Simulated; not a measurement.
# A thicker film of ZnS (110) from five thinner ones

In a field along its normal an insulating film takes a dipole p. Written as a length, p/(ε₀AE), it should grow by 1 − 1/ε for each ångström added.

Set-up. Plane waves with PAW datasets (the program's set soft_2), PBEsol; zincblende films relaxed at a bulk in-plane lattice constant near the measured one, then held in weak fields of both signs with a dipole correction (A is the cell's area, E the outer field).

```
     run  distance between the outer atoms (Å)  p/(ε₀AE) (Å)
 5 units                                 7.756         8.246
 6 units                                 9.654         9.817
 8 units                                13.410        12.955
 9 units                                15.287        14.524
12 units                                20.926        19.230
16 units                                28.446             ?
```

**Question.** What value belongs in the row marked “?”, and how far can the other rows tell?

A least-squares line through the 5 rows shown has slope 0.8344 and intercept 1.7679; no row lies more than 0.006 Å off it. That slope means ε = 1/(1 − 0.8344) = 6.04. At 28.446 it gives 0.8344 × 28.446 + 1.7679 = 25.503 Å, beyond the rows fitted. Rounding and scatter of the rows alone allow about ±0.015 Å there.

The run itself gives 25.506 Å: a miss of +0.003 Å, or 0.0 % of the value. The length is met to within 1 %, though ε is more sensitive than the length: the two thickest films give ε = 6.05.

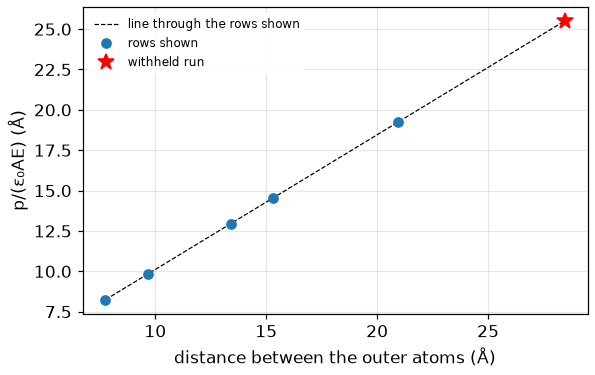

The fit and the withheld run.

**Limits.** This is the electronic response alone. A unit is one step of the cut along the normal (a plane, a pair of planes or a cell), and the layers relax along it, away from their bulk spacing where the functional's lattice constant differs from the one held.

Measured cost of this study's runs, whether or not they are used above (PBEsol, ZnS, k-mesh 8×6×1, cutoff 420 eV), all on 16 threads of Arm Neoverse V2, shared host:

| run | atoms | runs | wall time |
| --- | --- | --- | --- |
| relaxation of atoms | 10 | 3 | 15 to 30 s each |
| SCF | 10 | 3 | 6.5 to 7.1 s each |
| relaxation of atoms | 12 | 1 | 31 s |
| SCF | 12 | 3 | 8 to 9.3 s each |
| relaxation of atoms | 16 | 3 | 28 to 62 s each |
| SCF | 16 | 3 | 14 to 16 s each |
| relaxation of atoms | 18 | 1 | 79 s |
| SCF | 18 | 3 | 18 to 22 s each |
| relaxation of atoms | 24 | 3 | 74 s to 2.1 min each |
| SCF | 24 | 3 | 30 to 36 s each |
| relaxation of atoms | 32 | 1 | 4.9 min |
| SCF and DOS | 32 | 1 | 60 s |
| SCF | 32 | 2 | 66 to 67 s each |

[Logs are printed without paths, hosts, clocks, repeated set-up lines and the standing remarks that a program may print on its own settings, such as how far it seeks lower states.]
